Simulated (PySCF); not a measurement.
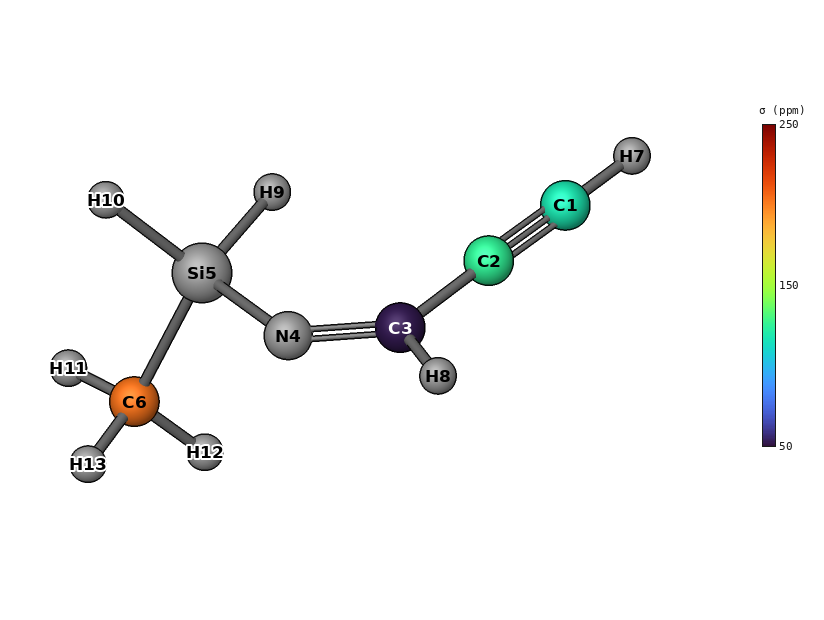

Atoms are coloured by their isotropic NMR shieldings (C only, the others grey). Computed geometry: PBE0-D3(BJ)/def2-SVP optimisation. No frequency run is at hand to confirm it as a minimum. Level of theory: GIAO PBE0/6-31G NMR shielding, non-relativistic, gas phase (PySCF 2.14.0).

Which C atom is the most shielded (lowest chemical shift)?

Answer. C6 (202.8 ppm).

Which C atom is the least shielded (highest chemical shift)?

Answer. C3 (52.4 ppm).

How wide is the range of C shifts?

Answer. 150.4 ppm.

List the isotropic NMR shieldings of the C atoms.

| atom | σ (ppm) |
| --- | --- |
| C1 | 118.6 |
| C2 | 125.5 |
| C3 | 52.4 |
| C6 | 202.8 |

Time and hardware: the PBE0/6-31G NMR shielding run behind this (13 atoms in its input) took 5.6 s (wall time) on one thread of Arm Neoverse V2, with a peak memory of 0.47 GiB. The host was shared with other jobs.
